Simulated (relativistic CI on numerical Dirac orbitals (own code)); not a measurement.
## Relativistic CI calculation for Mn²⁺

Mn²⁺. Computed at this level: Dirac-Coulomb-Breit CI, KLI orbitals optimised for each configuration, model QED (radiative potential, 1s self-energy scaled to tabulated hydrogen-like ionisation energies), valence Slater integrals scaled by 0.65, one configuration in a parametric crystal field (relativistic CI on numerical Dirac orbitals, in-house).

The input:
```
atom Mn  Z=25  charge=2  electrons=23
nucleus A=55  rms_radius_fm=3.7057
hamiltonian dirac-coulomb  breit=on  qed=on  c_scale=1
orbitals kli  potential=per-configuration
slater_scale 0.65
correlation none
mixing on
configurations
  [Ar] 3d5
end
crystal_field D4h 10Dq=18100 Ds=950 Dt=220
```

Hardware: 1 CPU thread, shared host.

The program writes its results to a structured record and prints no log; tables and figures of this report are taken from that record.

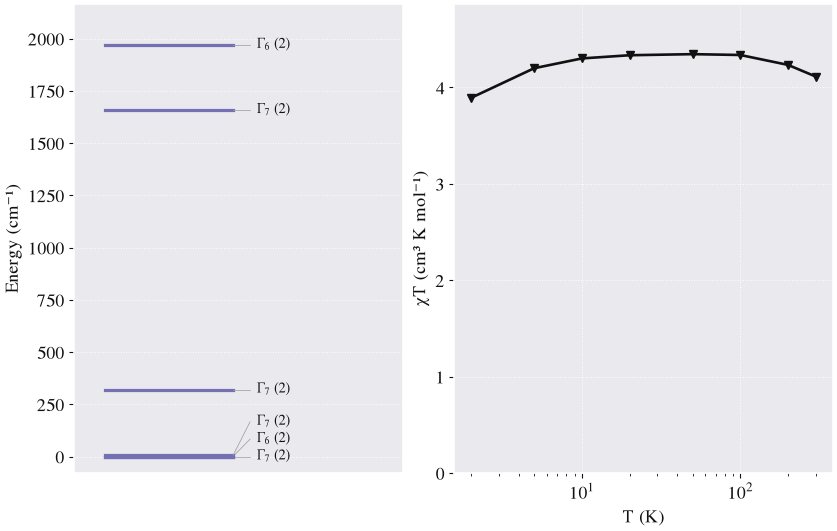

Figure 1. Mn²⁺ (3d⁵) in a field of D4h symmetry with 10Dq = 18,100, Ds = 950, Dt = 220 cm⁻¹. Labels give the double-group representation and, in brackets, the degeneracy; the lowest 6 of 126 levels are drawn. One open-shell configuration in a parametric field without covalency; powder susceptibility by Van Vleck's formula. The ground level is Γ₇, a Kramers doublet, with total spin S = 2.48 (from expectation values); its principal g values, for an effective spin of 1/2, are 2.98, 2.98 and 3.91. The next level lies at 0.11 cm⁻¹ (Γ₆). The field lowers the ground state by 25 cm⁻¹ against the free ion. χT is 3.89 cm³ K mol⁻¹ at 2 K, 4.35 at 50 K and 4.11 at 300 K, an effective moment of 5.74 μB at room temperature.

Summary:

- outcome: converged
- levels computed: 126

Notes:

Limits: the configuration is the one typed, which at low charge need not be the free ion's ground configuration.
